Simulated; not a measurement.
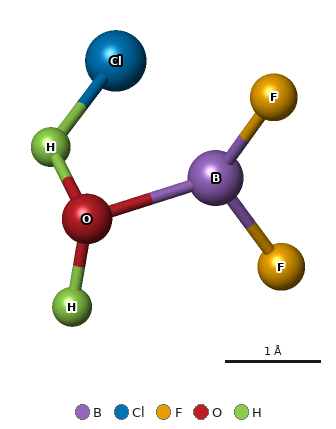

**Figure 1.** The structure as given in the input (ball-and-stick view, seen at a tilt).

# Run report: BH$_{2}$ClOF$_{2}$, molecular dynamics (part 1 of 5)

- system: BH$_{2}$ClOF$_{2}$
- method: RKS r2SCAN-D4/def2-SVP

It belongs to a series of runs on one base structure; here: dynamics from the highest image of the converged band.

Output
```
Engine: dft, x86_64-unknown-linux-gnu
Functional definition: r2SCAN
  parameter k0 = 0.174
  parameter k1 = 0.065
  parameter a1 = 4.9479
  exchange = r2scan_x(k0 = k0, k1 = k1, a1 = a1)
  correlation = r2scan_c
904 factors; their error is unknown
mean field evaluation 1: about -20697.7179 eV, gradient 5.2e1 eV
mean field evaluation 2: about -20690.7029 eV, gradient 8.2e1 eV
mean field evaluation 4: about -20701.8152 eV, gradient 2.7e0 eV
mean field evaluation 8: about -20701.8372 eV, gradient 4.6e-2 eV
mean field evaluation 16: about -20701.7941 eV, gradient 1.6e-5 eV
mean field -20701.79408864 eV, -760.7769005774 hartree, gradient 1.6e-5 eV, S^2 0.000000; 0 other end points of the search recorded, 0 dependent functions left out
the calculation of the forces begins
reference -20701.79409583 eV, -760.7769008418 hartree; 25, 25 occupied and 59, 59 virtual orbitals, 904 factors
md step     0: t =     0.00 fs  T =   300.0 K  F+E_penalty+E_count = -20701.82282677 eV  E_kin = 0.193890 eV  conserved = -20701.62893677 eV  (27 SCF iters)
these checks for a lower state are left out or cut short: starts, cluster_reference, orbital_swaps, neighbouring_geometries, increment
904 factors; their error is unknown
mean field -20701.79167870 eV, -760.7768120137 hartree, gradient 1.0e-5 eV, S^2 0.000000; 0 other end points of the search recorded, 0 dependent functions left out
the calculation of the forces begins
reference -20701.79168590 eV, -760.7768122783 hartree; 25, 25 occupied and 59, 59 virtual orbitals, 904 factors
md step     1: t =     0.50 fs  T =   296.3 K  F+E_penalty+E_count = -20701.82041685 eV  E_kin = 0.191498 eV  conserved = -20701.62891840 eV  (31 SCF iters)
[... from here on the SCF iterations and repeated set-up lines of each step are left out, up to the last step ...]
md step     2: t =     1.00 fs  T =   285.0 K  F+E_penalty+E_count = -20701.81306397 eV  E_kin = 0.184187 eV  conserved = -20701.62887716 eV  (32 SCF iters)
md step     3: t =     1.50 fs  T =   267.0 K  F+E_penalty+E_count = -20701.80139825 eV  E_kin = 0.172580 eV  conserved = -20701.62881792 eV  (31 SCF iters)
md step     4: t =     2.00 fs  T =   243.8 K  F+E_penalty+E_count = -20701.78634309 eV  E_kin = 0.157597 eV  conserved = -20701.62874593 eV  (31 SCF iters)
md step     5: t =     2.50 fs  T =   217.2 K  F+E_penalty+E_count = -20701.76902411 eV  E_kin = 0.140357 eV  conserved = -20701.62866750 eV  (31 SCF iters)
md step     6: t =     3.00 fs  T =   188.9 K  F+E_penalty+E_count = -20701.75067006 eV  E_kin = 0.122081 eV  conserved = -20701.62858900 eV  (31 SCF iters)
md step     7: t =     3.50 fs  T =   160.9 K  F+E_penalty+E_count = -20701.73251877 eV  E_kin = 0.104004 eV  conserved = -20701.62851520 eV  (31 SCF iters)
md step     8: t =     4.00 fs  T =   135.1 K  F+E_penalty+E_count = -20701.71573729 eV  E_kin = 0.087287 eV  conserved = -20701.62845038 eV  (31 SCF iters)
md step     9: t =     4.50 fs  T =   112.9 K  F+E_penalty+E_count = -20701.70135255 eV  E_kin = 0.072954 eV  conserved = -20701.62839826 eV  (31 SCF iters)
md step    10: t =     5.00 fs  T =    95.7 K  F+E_penalty+E_count = -20701.69019123 eV  E_kin = 0.061829 eV  conserved = -20701.62836215 eV  (33 SCF iters)
md step    11: t =     5.50 fs  T =    84.3 K  F+E_penalty+E_count = -20701.68282716 eV  E_kin = 0.054483 eV  conserved = -20701.62834459 eV  (31 SCF iters)
md step    12: t =     6.00 fs  T =    79.2 K  F+E_penalty+E_count = -20701.67953981 eV  E_kin = 0.051193 eV  conserved = -20701.62834694 eV  (24 SCF iters)
md step    13: t =     6.50 fs  T =    80.3 K  F+E_penalty+E_count = -20701.68029139 eV  E_kin = 0.051922 eV  conserved = -20701.62836902 eV  (32 SCF iters)
md step    14: t =     7.00 fs  T =    87.1 K  F+E_penalty+E_count = -20701.68472961 eV  E_kin = 0.056321 eV  conserved = -20701.62840850 eV  (31 SCF iters)
md step    15: t =     7.50 fs  T =    98.7 K  F+E_penalty+E_count = -20701.69222261 eV  E_kin = 0.063761 eV  conserved = -20701.62846156 eV  (31 SCF iters)
md step    16: t =     8.00 fs  T =   113.6 K  F+E_penalty+E_count = -20701.70192241 eV  E_kin = 0.073400 eV  conserved = -20701.62852263 eV  (31 SCF iters)
md step    17: t =     8.50 fs  T =   130.4 K  F+E_penalty+E_count = -20701.71285163 eV  E_kin = 0.084266 eV  conserved = -20701.62858570 eV  (28 SCF iters)
md step    18: t =     9.00 fs  T =   147.5 K  F+E_penalty+E_count = -20701.72399834 eV  E_kin = 0.095353 eV  conserved = -20701.62864516 eV  (31 SCF iters)
md step    19: t =     9.50 fs  T =   163.6 K  F+E_penalty+E_count = -20701.73440535 eV  E_kin = 0.105709 eV  conserved = -20701.62869671 eV  (31 SCF iters)
md step    20: t =    10.00 fs  T =   177.2 K  F+E_penalty+E_count = -20701.74324112 eV  E_kin = 0.114504 eV  conserved = -20701.62873706 eV  (32 SCF iters)
md step    21: t =    10.50 fs  T =   187.4 K  F+E_penalty+E_count = -20701.74984947 eV  E_kin = 0.121085 eV  conserved = -20701.62876460 eV  (30 SCF iters)
md step    22: t =    11.00 fs  T =   193.4 K  F+E_penalty+E_count = -20701.75377752 eV  E_kin = 0.124999 eV  conserved = -20701.62877862 eV  (31 SCF iters)
md step    23: t =    11.50 fs  T =   195.0 K  F+E_penalty+E_count = -20701.75478917 eV  E_kin = 0.126010 eV  conserved = -20701.62877917 eV  (31 SCF iters)
md step    24: t =    12.00 fs  T =   192.0 K  F+E_penalty+E_count = -20701.75286858 eV  E_kin = 0.124103 eV  conserved = -20701.62876579 eV  (31 SCF iters)
md step    25: t =    12.50 fs  T =   184.9 K  F+E_penalty+E_count = -20701.74822185 eV  E_kin = 0.119483 eV  conserved = -20701.62873892 eV  (30 SCF iters)
md step    26: t =    13.00 fs  T =   174.2 K  F+E_penalty+E_count = -20701.74127178 eV  E_kin = 0.112572 eV  conserved = -20701.62869995 eV  (31 SCF iters)
md step    27: t =    13.50 fs  T =   160.9 K  F+E_penalty+E_count = -20701.73263936 eV  E_kin = 0.103989 eV  conserved = -20701.62865043 eV  (32 SCF iters)
md step    28: t =    14.00 fs  T =   146.2 K  F+E_penalty+E_count = -20701.72311005 eV  E_kin = 0.094516 eV  conserved = -20701.62859448 eV  (31 SCF iters)
md step    29: t =    14.50 fs  T =   131.6 K  F+E_penalty+E_count = -20701.71357569 eV  E_kin = 0.085039 eV  conserved = -20701.62853626 eV  (30 SCF iters)
md step    30: t =    15.00 fs  T =   118.3 K  F+E_penalty+E_count = -20701.70496508 eV  E_kin = 0.076485 eV  conserved = -20701.62848057 eV  (31 SCF iters)
md step    31: t =    15.50 fs  T =   107.9 K  F+E_penalty+E_count = -20701.69816847 eV  E_kin = 0.069737 eV  conserved = -20701.62843168 eV  (31 SCF iters)
md step    32: t =    16.00 fs  T =   101.5 K  F+E_penalty+E_count = -20701.69396980 eV  E_kin = 0.065577 eV  conserved = -20701.62839272 eV  (30 SCF iters)
md step    33: t =    16.50 fs  T =   100.0 K  F+E_penalty+E_count = -20701.69299538 eV  E_kin = 0.064630 eV  conserved = -20701.62836558 eV  (31 SCF iters)
md step    34: t =    17.00 fs  T =   104.2 K  F+E_penalty+E_count = -20701.69568208 eV  E_kin = 0.067331 eV  conserved = -20701.62835123 eV  (32 SCF iters)
md step    35: t =    17.50 fs  T =   114.4 K  F+E_penalty+E_count = -20701.70226270 eV  E_kin = 0.073913 eV  conserved = -20701.62834967 eV  (30 SCF iters)
md step    36: t =    18.00 fs  T =   130.6 K  F+E_penalty+E_count = -20701.71276463 eV  E_kin = 0.084404 eV  conserved = -20701.62836060 eV  (28 SCF iters)
md step    37: t =    18.50 fs  T =   152.6 K  F+E_penalty+E_count = -20701.72701454 eV  E_kin = 0.098631 eV  conserved = -20701.62838347 eV  (32 SCF iters)
md step    38: t =    19.00 fs  T =   179.8 K  F+E_penalty+E_count = -20701.74464708 eV  E_kin = 0.116229 eV  conserved = -20701.62841766 eV  (30 SCF iters)
md step    39: t =    19.50 fs  T =   211.4 K  F+E_penalty+E_count = -20701.76511809 eV  E_kin = 0.136656 eV  conserved = -20701.62846212 eV  (29 SCF iters)
md step    40: t =    20.00 fs  T =   246.3 K  F+E_penalty+E_count = -20701.78772662 eV  E_kin = 0.159213 eV  conserved = -20701.62851345 eV  (31 SCF iters)
md step    41: t =    20.50 fs  T =   283.3 K  F+E_penalty+E_count = -20701.81165760 eV  E_kin = 0.183089 eV  conserved = -20701.62856905 eV  (29 SCF iters)
md step    42: t =    21.00 fs  T =   320.9 K  F+E_penalty+E_count = -20701.83603534 eV  E_kin = 0.207411 eV  conserved = -20701.62862408 eV  (31 SCF iters)
md step    43: t =    21.50 fs  T =   357.9 K  F+E_penalty+E_count = -20701.85999406 eV  E_kin = 0.231320 eV  conserved = -20701.62867435 eV  (29 SCF iters)
md step    44: t =    22.00 fs  T =   393.1 K  F+E_penalty+E_count = -20701.88274652 eV  E_kin = 0.254030 eV  conserved = -20701.62871629 eV  (30 SCF iters)
md step    45: t =    22.50 fs  T =   425.3 K  F+E_penalty+E_count = -20701.90364178 eV  E_kin = 0.274894 eV  conserved = -20701.62874783 eV  (30 SCF iters)
md step    46: t =    23.00 fs  T =   454.0 K  F+E_penalty+E_count = -20701.92219926 eV  E_kin = 0.293431 eV  conserved = -20701.62876845 eV  (30 SCF iters)
md step    47: t =    23.50 fs  T =   478.6 K  F+E_penalty+E_count = -20701.93811865 eV  E_kin = 0.309340 eV  conserved = -20701.62877848 eV  (30 SCF iters)
md step    48: t =    24.00 fs  T =   499.0 K  F+E_penalty+E_count = -20701.95127473 eV  E_kin = 0.322496 eV  conserved = -20701.62877836 eV  (31 SCF iters)
md step    49: t =    24.50 fs  T =   515.1 K  F+E_penalty+E_count = -20701.96170806 eV  E_kin = 0.332939 eV  conserved = -20701.62876856 eV  (29 SCF iters)
md step    50: t =    25.00 fs  T =   527.4 K  F+E_penalty+E_count = -20701.96961751 eV  E_kin = 0.340869 eV  conserved = -20701.62874901 eV  (31 SCF iters)
md step    51: t =    25.50 fs  T =   536.4 K  F+E_penalty+E_count = -20701.97536220 eV  E_kin = 0.346644 eV  conserved = -20701.62871839 eV  (29 SCF iters)
md step    52: t =    26.00 fs  T =   542.8 K  F+E_penalty+E_count = -20701.97947516 eV  E_kin = 0.350799 eV  conserved = -20701.62867580 eV  (30 SCF iters)
md step    53: t =    26.50 fs  T =   547.8 K  F+E_penalty+E_count = -20701.98267173 eV  E_kin = 0.354050 eV  conserved = -20701.62862208 eV  (30 SCF iters)
md step    54: t =    27.00 fs  T =   552.8 K  F+E_penalty+E_count = -20701.98582871 eV  E_kin = 0.357267 eV  conserved = -20701.62856179 eV  (30 SCF iters)
md step    55: t =    27.50 fs  T =   559.2 K  F+E_penalty+E_count = -20701.98991083 eV  E_kin = 0.361408 eV  conserved = -20701.62850317 eV  (27 SCF iters)
md step    56: t =    28.00 fs  T =   568.4 K  F+E_penalty+E_count = -20701.99583445 eV  E_kin = 0.367374 eV  conserved = -20701.62846036 eV  (28 SCF iters)
md step    57: t =    28.50 fs  T =   581.5 K  F+E_penalty+E_count = -20702.00426326 eV  E_kin = 0.375817 eV  conserved = -20701.62844640 eV  (28 SCF iters)
md step    58: t =    29.00 fs  T =   598.7 K  F+E_penalty+E_count = -20702.01542080 eV  E_kin = 0.386954 eV  conserved = -20701.62846642 eV  (27 SCF iters)
md step    59: t =    29.50 fs  T =   619.7 K  F+E_penalty+E_count = -20702.02900372 eV  E_kin = 0.400483 eV  conserved = -20701.62852030 eV  (27 SCF iters)
md step    60: t =    30.00 fs  T =   643.1 K  F+E_penalty+E_count = -20702.04420260 eV  E_kin = 0.415605 eV  conserved = -20701.62859747 eV  (28 SCF iters)
md step    61: t =    30.50 fs  T =   667.2 K  F+E_penalty+E_count = -20702.05986979 eV  E_kin = 0.431190 eV  conserved = -20701.62867986 eV  (28 SCF iters)
md step    62: t =    31.00 fs  T =   690.1 K  F+E_penalty+E_count = -20702.07479033 eV  E_kin = 0.446040 eV  conserved = -20701.62875038 eV  (28 SCF iters)
md step    63: t =    31.50 fs  T =   710.4 K  F+E_penalty+E_count = -20702.08794926 eV  E_kin = 0.459153 eV  conserved = -20701.62879583 eV  (28 SCF iters)
md step    64: t =    32.00 fs  T =   727.1 K  F+E_penalty+E_count = -20702.09872917 eV  E_kin = 0.469918 eV  conserved = -20701.62881094 eV  (29 SCF iters)
md step    65: t =    32.50 fs  T =   739.9 K  F+E_penalty+E_count = -20702.10698811 eV  E_kin = 0.478190 eV  conserved = -20701.62879778 eV  (29 SCF iters)
md step    66: t =    33.00 fs  T =   749.3 K  F+E_penalty+E_count = -20702.11301930 eV  E_kin = 0.484255 eV  conserved = -20701.62876446 eV  (28 SCF iters)
md step    67: t =    33.50 fs  T =   756.1 K  F+E_penalty+E_count = -20702.11741668 eV  E_kin = 0.488693 eV  conserved = -20701.62872341 eV  (29 SCF iters)
md step    68: t =    34.00 fs  T =   761.6 K  F+E_penalty+E_count = -20702.12088808 eV  E_kin = 0.492204 eV  conserved = -20701.62868457 eV  (30 SCF iters)
md step    69: t =    34.50 fs  T =   766.6 K  F+E_penalty+E_count = -20702.12409309 eV  E_kin = 0.495439 eV  conserved = -20701.62865415 eV  (29 SCF iters)
md step    70: t =    35.00 fs  T =   771.9 K  F+E_penalty+E_count = -20702.12753162 eV  E_kin = 0.498894 eV  conserved = -20701.62863714 eV  (27 SCF iters)
md step    71: t =    35.50 fs  T =   778.0 K  F+E_penalty+E_count = -20702.13146970 eV  E_kin = 0.502836 eV  conserved = -20701.62863390 eV  (28 SCF iters)
md step    72: t =    36.00 fs  T =   784.9 K  F+E_penalty+E_count = -20702.13592949 eV  E_kin = 0.507289 eV  conserved = -20701.62864090 eV  (29 SCF iters)
md step    73: t =    36.50 fs  T =   792.3 K  F+E_penalty+E_count = -20702.14073836 eV  E_kin = 0.512083 eV  conserved = -20701.62865487 eV  (29 SCF iters)
md step    74: t =    37.00 fs  T =   799.8 K  F+E_penalty+E_count = -20702.14559996 eV  E_kin = 0.516931 eV  conserved = -20701.62866851 eV  (29 SCF iters)
md step    75: t =    37.50 fs  T =   807.0 K  F+E_penalty+E_count = -20702.15021822 eV  E_kin = 0.521549 eV  conserved = -20701.62866940 eV  (27 SCF iters)
md step    76: t =    38.00 fs  T =   813.5 K  F+E_penalty+E_count = -20702.15445236 eV  E_kin = 0.525796 eV  conserved = -20701.62865686 eV  (28 SCF iters)
md step    77: t =    38.50 fs  T =   819.7 K  F+E_penalty+E_count = -20702.15838274 eV  E_kin = 0.529755 eV  conserved = -20701.62862728 eV  (28 SCF iters)
md step    78: t =    39.00 fs  T =   825.9 K  F+E_penalty+E_count = -20702.16233851 eV  E_kin = 0.533750 eV  conserved = -20701.62858887 eV  (28 SCF iters)
md step    79: t =    39.50 fs  T =   832.8 K  F+E_penalty+E_count = -20702.16679722 eV  E_kin = 0.538243 eV  conserved = -20701.62855382 eV  (27 SCF iters)
md step    80: t =    40.00 fs  T =   841.2 K  F+E_penalty+E_count = -20702.17221001 eV  E_kin = 0.543677 eV  conserved = -20701.62853297 eV  (28 SCF iters)
md step    81: t =    40.50 fs  T =   851.5 K  F+E_penalty+E_count = -20702.17882986 eV  E_kin = 0.550294 eV  conserved = -20701.62853595 eV  (27 SCF iters)
md step    82: t =    41.00 fs  T =   863.4 K  F+E_penalty+E_count = -20702.18657948 eV  E_kin = 0.558017 eV  conserved = -20701.62856297 eV  (27 SCF iters)
md step    83: t =    41.50 fs  T =   876.4 K  F+E_penalty+E_count = -20702.19504072 eV  E_kin = 0.566434 eV  conserved = -20701.62860701 eV  (28 SCF iters)
md step    84: t =    42.00 fs  T =   889.5 K  F+E_penalty+E_count = -20702.20356208 eV  E_kin = 0.574906 eV  conserved = -20701.62865559 eV  (28 SCF iters)
md step    85: t =    42.50 fs  T =   901.7 K  F+E_penalty+E_count = -20702.21144261 eV  E_kin = 0.582747 eV  conserved = -20701.62869558 eV  (28 SCF iters)
md step    86: t =    43.00 fs  T =   912.0 K  F+E_penalty+E_count = -20702.21812175 eV  E_kin = 0.589403 eV  conserved = -20701.62871851 eV  (29 SCF iters)
md step    87: t =    43.50 fs  T =   920.0 K  F+E_penalty+E_count = -20702.22330831 eV  E_kin = 0.594587 eV  conserved = -20701.62872134 eV  (28 SCF iters)
md step    88: t =    44.00 fs  T =   925.8 K  F+E_penalty+E_count = -20702.22702173 eV  E_kin = 0.598315 eV  conserved = -20701.62870685 eV  (27 SCF iters)
md step    89: t =    44.50 fs  T =   929.7 K  F+E_penalty+E_count = -20702.22954429 eV  E_kin = 0.600862 eV  conserved = -20701.62868180 eV  (28 SCF iters)
md step    90: t =    45.00 fs  T =   932.5 K  F+E_penalty+E_count = -20702.23131196 eV  E_kin = 0.602658 eV  conserved = -20701.62865433 eV  (29 SCF iters)
md step    91: t =    45.50 fs  T =   934.8 K  F+E_penalty+E_count = -20702.23278405 eV  E_kin = 0.604153 eV  conserved = -20701.62863145 eV  (28 SCF iters)
md step    92: t =    46.00 fs  T =   937.2 K  F+E_penalty+E_count = -20702.23433003 eV  E_kin = 0.605713 eV  conserved = -20701.62861732 eV  (28 SCF iters)
md step    93: t =    46.50 fs  T =   940.0 K  F+E_penalty+E_count = -20702.23616155 eV  E_kin = 0.607549 eV  conserved = -20701.62861282 eV  (29 SCF iters)
md step    94: t =    47.00 fs  T =   943.4 K  F+E_penalty+E_count = -20702.23832242 eV  E_kin = 0.609708 eV  conserved = -20701.62861486 eV  (29 SCF iters)
md step    95: t =    47.50 fs  T =   947.1 K  F+E_penalty+E_count = -20702.24073706 eV  E_kin = 0.612119 eV  conserved = -20701.62861777 eV  (28 SCF iters)
md step    96: t =    48.00 fs  T =   951.1 K  F+E_penalty+E_count = -20702.24329932 eV  E_kin = 0.614683 eV  conserved = -20701.62861582 eV  (28 SCF iters)
md step    97: t =    48.50 fs  T =   955.2 K  F+E_penalty+E_count = -20702.24597231 eV  E_kin = 0.617369 eV  conserved = -20701.62860372 eV  (28 SCF iters)
md step    98: t =    49.00 fs  T =   959.8 K  F+E_penalty+E_count = -20702.24887179 eV  E_kin = 0.620292 eV  conserved = -20701.62857956 eV  (29 SCF iters)
md step    99: t =    49.50 fs  T =   965.1 K  F+E_penalty+E_count = -20702.25229950 eV  E_kin = 0.623754 eV  conserved = -20701.62854572 eV  (28 SCF iters)
md step   100: t =    50.00 fs  T =   972.0 K  F+E_penalty+E_count = -20702.25670700 eV  E_kin = 0.628197 eV  conserved = -20701.62850979 eV  (29 SCF iters)
md step   101: t =    50.50 fs  T =   981.1 K  F+E_penalty+E_count = -20702.26258308 eV  E_kin = 0.634100 eV  conserved = -20701.62848271 eV  (28 SCF iters)
md step   102: t =    51.00 fs  T =   993.1 K  F+E_penalty+E_count = -20702.27028919 eV  E_kin = 0.641814 eV  conserved = -20701.62847547 eV  (29 SCF iters)
md step   103: t =    51.50 fs  T =  1007.9 K  F+E_penalty+E_count = -20702.27989562 eV  E_kin = 0.651401 eV  conserved = -20701.62849464 eV  (28 SCF iters)
md step   104: t =    52.00 fs  T =  1025.1 K  F+E_penalty+E_count = -20702.29108413 eV  E_kin = 0.662545 eV  conserved = -20701.62853932 eV  (28 SCF iters)
md step   105: t =    52.50 fs  T =  1043.7 K  F+E_penalty+E_count = -20702.30316343 eV  E_kin = 0.674563 eV  conserved = -20701.62860087 eV  (28 SCF iters)
md step   106: t =    53.00 fs  T =  1062.3 K  F+E_penalty+E_count = -20702.31520055 eV  E_kin = 0.686535 eV  conserved = -20701.62866572 eV  (29 SCF iters)
md step   107: t =    53.50 fs  T =  1079.2 K  F+E_penalty+E_count = -20702.32622408 eV  E_kin = 0.697504 eV  conserved = -20701.62872035 eV  (27 SCF iters)
md step   108: t =    54.00 fs  T =  1093.4 K  F+E_penalty+E_count = -20702.33542869 eV  E_kin = 0.706674 eV  conserved = -20701.62875512 eV  (27 SCF iters)
md step   109: t =    54.50 fs  T =  1104.1 K  F+E_penalty+E_count = -20702.34232130 eV  E_kin = 0.713555 eV  conserved = -20701.62876638 eV  (28 SCF iters)
md step   110: t =    55.00 fs  T =  1111.0 K  F+E_penalty+E_count = -20702.34677753 eV  E_kin = 0.718022 eV  conserved = -20701.62875570 eV  (29 SCF iters)
md step   111: t =    55.50 fs  T =  1114.5 K  F+E_penalty+E_count = -20702.34901429 eV  E_kin = 0.720286 eV  conserved = -20701.62872868 eV  (29 SCF iters)
md step   112: t =    56.00 fs  T =  1115.3 K  F+E_penalty+E_count = -20702.34949844 eV  E_kin = 0.720805 eV  conserved = -20701.62869329 eV  (28 SCF iters)
md step   113: t =    56.50 fs  T =  1114.3 K  F+E_penalty+E_count = -20702.34881815 eV  E_kin = 0.720160 eV  conserved = -20701.62865847 eV  (29 SCF iters)
md step   114: t =    57.00 fs  T =  1112.3 K  F+E_penalty+E_count = -20702.34754204 eV  E_kin = 0.718910 eV  conserved = -20701.62863217 eV  (29 SCF iters)
md step   115: t =    57.50 fs  T =  1110.1 K  F+E_penalty+E_count = -20702.34609336 eV  E_kin = 0.717474 eV  conserved = -20701.62861977 eV  (28 SCF iters)
md step   116: t =    58.00 fs  T =  1107.9 K  F+E_penalty+E_count = -20702.34466397 eV  E_kin = 0.716041 eV  conserved = -20701.62862319 eV  (28 SCF iters)
md step   117: t =    58.50 fs  T =  1105.6 K  F+E_penalty+E_count = -20702.34318680 eV  E_kin = 0.714547 eV  conserved = -20701.62864024 eV  (28 SCF iters)
md step   118: t =    59.00 fs  T =  1102.8 K  F+E_penalty+E_count = -20702.34137745 eV  E_kin = 0.712714 eV  conserved = -20701.62866357 eV  (28 SCF iters)
md step   119: t =    59.50 fs  T =  1098.8 K  F+E_penalty+E_count = -20702.33884630 eV  E_kin = 0.710163 eV  conserved = -20701.62868375 eV  (28 SCF iters)
md step   120: t =    60.00 fs  T =  1093.2 K  F+E_penalty+E_count = -20702.33525136 eV  E_kin = 0.706561 eV  conserved = -20701.62869081 eV  (28 SCF iters)
```

Timing: the r2SCAN-D4/def2-SVP dynamics run behind this (7 atoms in its input) needed 6.7 min of wall time on 2 threads of Intel Xeon Platinum 8259CL (Skylake/Cascade Lake), with a peak memory of 0.16 GiB. Launch command: `dft run input.yaml --threads 2 --pin off --max-ram 3072MiB --backend cpu --events-out ev --progress --plain --runs-dir out`. The host was shared, and the program was a development build.
